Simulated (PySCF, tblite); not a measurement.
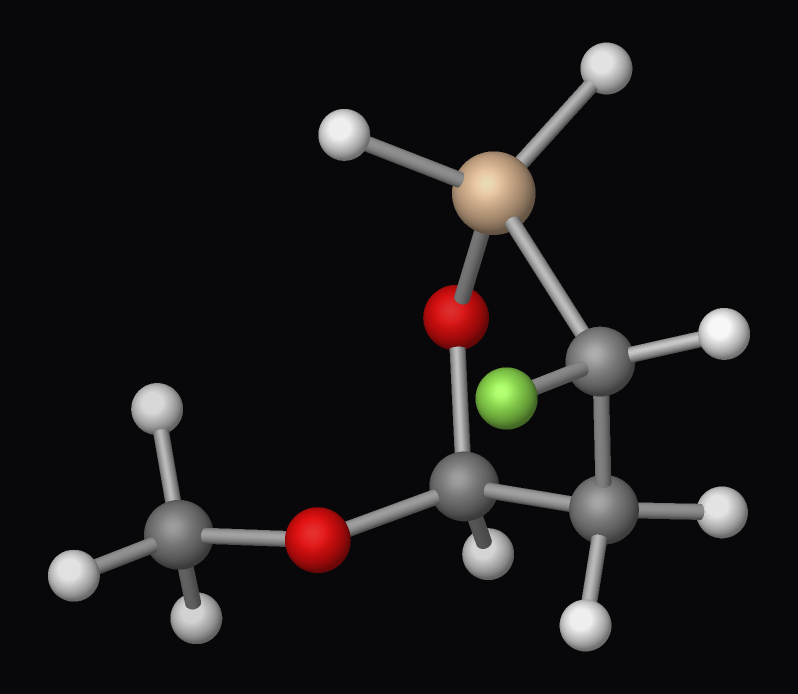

The picture shows a molecular structure as a ball-and-stick model. Colours: carbon grey, oxygen red, fluorine green, silicon light orange, hydrogen white.

Computed geometry: GFN2-xTB optimisation. A GFN2-xTB frequency run at this geometry shows a minimum.

What is the molecular formula?

C₄H₉FO₂Si, 17 atoms: 4 carbon, 9 hydrogen, 1 fluorine, 2 oxygen and 1 silicon.

Which point group does it belong to?

C1.

Name some functional groups or characteristic bonds that it holds.

Among them: ether, C–F bond, Si–H bond, Si–O bond.

The parts below concern this one geometry. Atoms keep their numbers from picture to picture.

### Shape

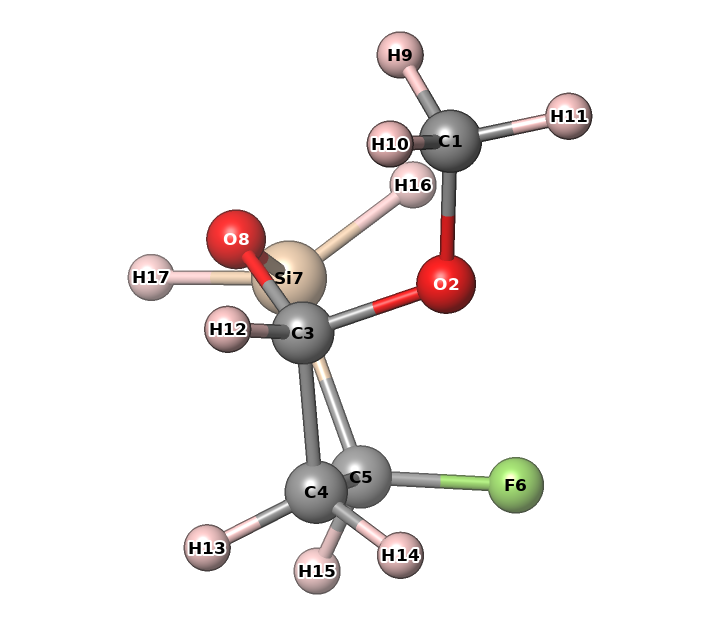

C5 lies behind C4. The molecule seen a little off the C4–C5 bond, C4 in front. Depth is shown by fading: the farther an atom, the more it takes the colour of the background. A GFN2-xTB frequency run at this geometry shows a minimum.

What is the torsion angle C3–C4–C5–Si7? The sign is positive where the front bond must turn clockwise to cover the back bond.

−24°, synperiplanar.

### Bond orders

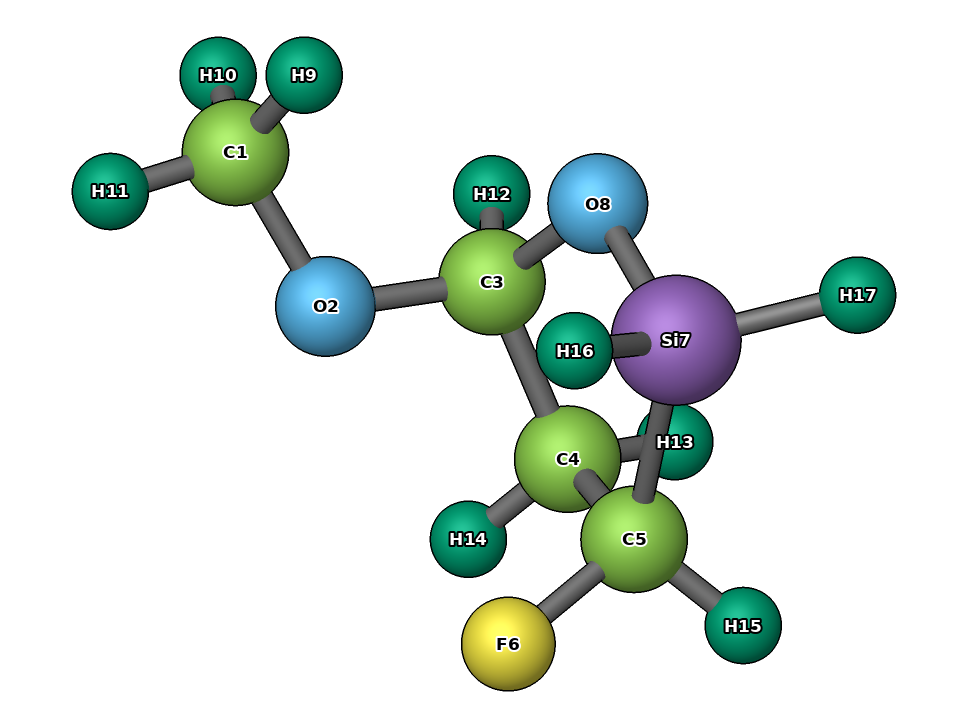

The thickness of each stick grows with its Mayer bond order. A GFN2-xTB frequency run at this geometry shows a minimum. Method: PBE0/pcSseg-1 (PySCF 2.14.0).

List the Mayer bond orders of C1–O2, O2–C3, C3–C4, C3–O8, C4–C5, C5–F6, C5–Si7, Si7–O8 (bonds between heavy atoms, one of each equivalent set).

```csv
bond,Mayer order,length (Å)
C1–O2,0.91,1.411
O2–C3,0.96,1.386
C3–C4,1.02,1.533
C3–O8,0.89,1.406
C4–C5,1.00,1.526
C5–F6,0.85,1.387
C5–Si7,0.85,1.926
Si7–O8,0.97,1.637
```

### Electronic properties

A GFN2-xTB frequency run at this geometry shows a minimum. Properties computed with PBE0/pcSseg-1, gas phase (PySCF 2.14.0).

Estimate the HOMO energy (Kohn–Sham orbital).

−7.93 eV.

What is the HOMO–LUMO gap?

8.35 eV.

What is the dipole moment?

1.69 D.

### Ring current

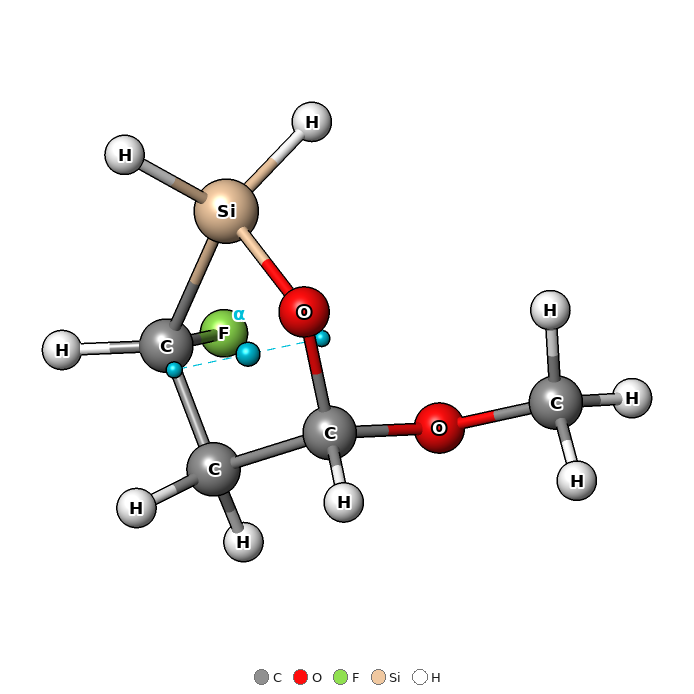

The small points mark where nucleus-independent chemical shifts (NICS) were computed: at the centre of each lettered ring and 1 Å above and below it. A GFN2-xTB frequency run at this geometry shows a minimum. Method: GIAO PBE0/pcSseg-1 NMR shielding, non-relativistic, gas phase (PySCF 2.14.0).

Give NICS(0), NICS(1) and the out-of-plane component NICS(1)zz for each ring (means of the two sides).

```
ring  members  NICS(0)  NICS(1)  NICS(1)zz
   α    C3OSi     −4.8     −3.2       −4.0
```

Values in ppm.

What do the values say about the ring currents?

Ring α: weak, as in a non-aromatic ring. NICS is one index among several.

The geometry is semi-empirical. Around Si such bond lengths and angles can be off by a tenth of an ångström or more and by several degrees, and values that hang on the shape move with them.

One of the runs behind this, the PBE0/pcSseg-1 NMR shielding run (17 atoms in its input), took 34 s (wall time) on one thread (processor not recorded).
